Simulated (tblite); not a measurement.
**Geometry relaxation, with input and output: NHO3**

System: NHO3 (Nitric acid).
Method: GFN2-xTB geometry optimisation, gas phase (tblite 0.8.0).

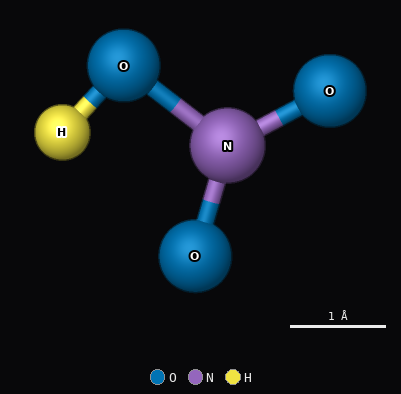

Figure 1. The starting structure (ball-and-stick view, seen on its broad side). Bond lengths as drawn: H–O 0.96 Å and N–O 1.22 to 1.39 Å.

### The input
```
{"job": {"kind": "relax", "xc": "GFN2-xTB", "basis": "xTB"}, "charge": 0, "multiplicity": 1}
O     -0.249900     0.958900    -0.767000
N     -0.408500    -0.052200    -0.108900
O     -1.354800    -0.795800     0.094800
O      0.753800    -0.421300     0.548000
H      1.268100     0.313300     0.215900
```

The first line tells a small driver script what to run in tblite; the rest is the geometry in Å.

Hardware: 1 CPU thread, shared host.

Command:
```bash
OMP_NUM_THREADS=1 python <driver script> task.json out
```

### Output
```
step      E/eV     max force
  0    -421.56512    3.390
  1    -421.69730    2.940
  2    -421.75998    1.663
  3    -421.80503    0.853
  4    -421.84165    0.804
  5    -421.87109    0.730
  6    -421.88553    0.422
  7    -421.89543    0.254
  8    -421.89979    0.204
  9    -421.90132    0.087
 10    -421.90147    0.018
 11    -421.90149    0.011
 12    -421.90149    0.004
```

### Trajectory as extended XYZ (Å, eV, eV/Å), 13 frames, from step=0 to step=12
```
5
Properties=species:S:1:pos:R:3:forces:R:3 step=0 energy=-421.56512
O    -0.2499    0.9589   -0.7670   -1.2320  -1.7130   0.7840
N    -0.4085   -0.0522   -0.1089   -1.6760  -1.1900   0.2840
O    -1.3548   -0.7958    0.0948    2.0910   2.4580  -1.0370
O     0.7538   -0.4213    0.5480   -0.8370   0.0720  -0.3330
H     1.2681    0.3133    0.2159    1.6540   0.3730   0.3020
5
Properties=species:S:1:pos:R:3:forces:R:3 step=1 energy=-421.69730
O    -0.2675    0.9345   -0.7558   -1.0480  -0.8730   0.2560
N    -0.4324   -0.0692   -0.1048    2.2260   1.8440  -0.5350
O    -1.3250   -0.7607    0.0799   -2.2620  -1.0820  -0.0160
O     0.7418   -0.4203    0.5433    0.1820   0.3930  -0.2020
H     1.2918    0.3187    0.2202    0.9020  -0.2810   0.4960
5
Properties=species:S:1:pos:R:3:forces:R:3 step=2 energy=-421.75998
O    -0.2842    0.9174   -0.7495   -0.5350   1.1950  -1.0260
N    -0.4169   -0.0555   -0.1091   -0.4230  -1.3590   0.8190
O    -1.3389   -0.7606    0.0750   -0.2290   0.1630  -0.2020
O     0.7398   -0.4159    0.5396    0.4000   0.3840  -0.1190
H     1.3089    0.3175    0.2268    0.7870  -0.3840   0.5290
5
Properties=species:S:1:pos:R:3:forces:R:3 step=3 energy=-421.80503
O    -0.2984    0.9248   -0.7596   -0.4460  -0.0270  -0.1330
N    -0.4127   -0.0641   -0.1014   -0.7860  -0.1520  -0.1570
O    -1.3508   -0.7607    0.0708    0.3450   0.2650  -0.0770
O     0.7444   -0.4089    0.5365    0.1280   0.0670   0.0090
H     1.3260    0.3118    0.2365    0.7590  -0.1530   0.3590
5
Properties=species:S:1:pos:R:3:forces:R:3 step=4 energy=-421.84165
O    -0.3228    0.9219   -0.7659   -0.2080  -0.0890  -0.0070
N    -0.4189   -0.0669   -0.1014   -0.4830   0.4370  -0.4720
O    -1.3572   -0.7555    0.0646    0.2190  -0.1550   0.1790
O     0.7490   -0.4014    0.5332   -0.0020  -0.0430   0.0400
H     1.3586    0.3047    0.2523    0.4750  -0.1500   0.2600
5
Properties=species:S:1:pos:R:3:forces:R:3 step=5 energy=-421.87109
O    -0.3528    0.9214   -0.7758   -0.0210  -0.0020  -0.0040
N    -0.4323   -0.0629   -0.1085   -0.0760   0.5800  -0.4360
O    -1.3625   -0.7555    0.0623    0.1830  -0.3610   0.3150
O     0.7539   -0.3934    0.5300   -0.1550   0.0150  -0.0540
H     1.4023    0.2932    0.2748    0.0680  -0.2320   0.1790
5
Properties=species:S:1:pos:R:3:forces:R:3 step=6 energy=-421.88553
O    -0.3698    0.9246   -0.7838   -0.0110   0.0950  -0.0680
N    -0.4423   -0.0553   -0.1172    0.1060   0.3310  -0.1990
O    -1.3610   -0.7606    0.0661    0.2360  -0.2440   0.2510
O     0.7543   -0.3877    0.5267   -0.2390   0.0280  -0.0930
H     1.4275    0.2819    0.2910   -0.0920  -0.2100   0.1100
5
Properties=species:S:1:pos:R:3:forces:R:3 step=7 energy=-421.89543
O    -0.3825    0.9304   -0.7921   -0.0550   0.1200  -0.1020
N    -0.4492   -0.0461   -0.1260    0.1800   0.0170   0.0490
O    -1.3537   -0.7677    0.0734    0.2320  -0.0300   0.0990
O     0.7499   -0.3830    0.5225   -0.2080   0.0420  -0.0950
H     1.4441    0.2694    0.3050   -0.1490  -0.1500   0.0500
5
Properties=species:S:1:pos:R:3:forces:R:3 step=8 energy=-421.89979
O    -0.3884    0.9347   -0.7972   -0.0720   0.0700  -0.0740
N    -0.4494   -0.0409   -0.1297    0.1520  -0.0810   0.1100
O    -1.3453   -0.7716    0.0788    0.1290   0.0590   0.0010
O     0.7441   -0.3806    0.5192   -0.1150   0.0210  -0.0500
H     1.4477    0.2613    0.3117   -0.0940  -0.0690   0.0130
5
Properties=species:S:1:pos:R:3:forces:R:3 step=9 energy=-421.90132
O    -0.3909    0.9368   -0.7995   -0.0450   0.0100  -0.0220
N    -0.4464   -0.0391   -0.1299    0.0610  -0.0390   0.0490
O    -1.3396   -0.7724    0.0812    0.0230   0.0430  -0.0240
O     0.7395   -0.3799    0.5173   -0.0130  -0.0010   0.0000
H     1.4461    0.2574    0.3137   -0.0260  -0.0130  -0.0030
5
Properties=species:S:1:pos:R:3:forces:R:3 step=10 energy=-421.90147
O    -0.3914    0.9367   -0.7996   -0.0170  -0.0020  -0.0040
N    -0.4447   -0.0393   -0.1292    0.0110  -0.0020   0.0060
O    -1.3388   -0.7717    0.0810    0.0010   0.0120  -0.0100
O     0.7388   -0.3801    0.5172    0.0090  -0.0070   0.0110
H     1.4448    0.2572    0.3133   -0.0040  -0.0010  -0.0030
5
Properties=species:S:1:pos:R:3:forces:R:3 step=11 energy=-421.90149
O    -0.3916    0.9366   -0.7995   -0.0060  -0.0010  -0.0010
N    -0.4444   -0.0395   -0.1289    0.0000   0.0040  -0.0020
O    -1.3389   -0.7714    0.0807    0.0010   0.0020  -0.0030
O     0.7390   -0.3802    0.5175    0.0060  -0.0040   0.0080
H     1.4445    0.2573    0.3131   -0.0010  -0.0010  -0.0020
5
Properties=species:S:1:pos:R:3:forces:R:3 step=12 energy=-421.90149
O    -0.3918    0.9366   -0.7996   -0.0010   0.0000   0.0000
N    -0.4443   -0.0394   -0.1289   -0.0020   0.0020  -0.0020
O    -1.3389   -0.7713    0.0806    0.0010  -0.0010  -0.0010
O     0.7391   -0.3803    0.5176    0.0010  -0.0010   0.0040
H     1.4446    0.2573    0.3131    0.0000  -0.0010  -0.0020
```

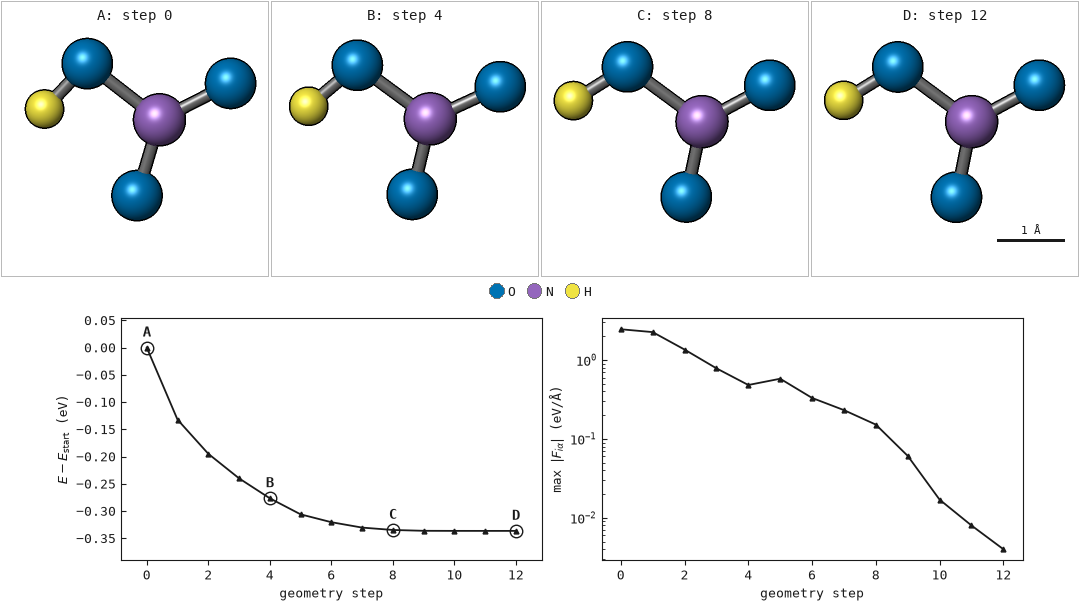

Figure 2. Frames of the relaxation (ball-and-stick view, seen at a tilt) above the curves, on which the letters mark them (steps are counted from 0).

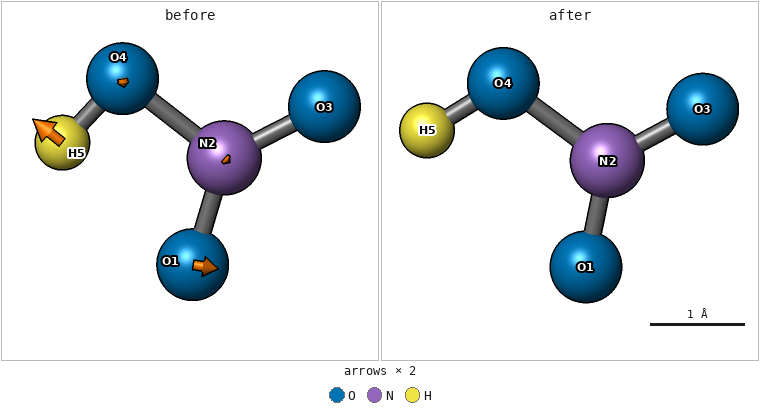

Figure 3. Before (left) and after (right) the relaxation, at one scale (ball-and-stick view, seen at a tilt). The orange arrows give the displacements, magnified 2 times. After 12 geometry steps the energy has fallen by 0.336 eV. The largest force component goes from 2.5 to 0.004 eV/Å. The atom that moves furthest after the best rigid fit is H5 (0.21 Å). Largest moves by element: H 0.21 Å, O 0.14 Å, N 0.04 Å. Distances before and after: N2–O3 1.221 → 1.175 Å, O1–N2 1.217 → 1.185 Å, O4–H5 0.956 → 0.973 Å, N2–O4 1.385 → 1.391 Å. Among the angles that change: N2–O4–H5 94.7° → 111.0°, O1–N2–O3 134.2° → 130.4°, O1–N2–O4 111.6° → 115.3°. (Atoms are counted from 1 in the order of the input.)

### Summary

- outcome: converged
- total energy: −421.9015 eV
- peak memory: 0.18 GiB
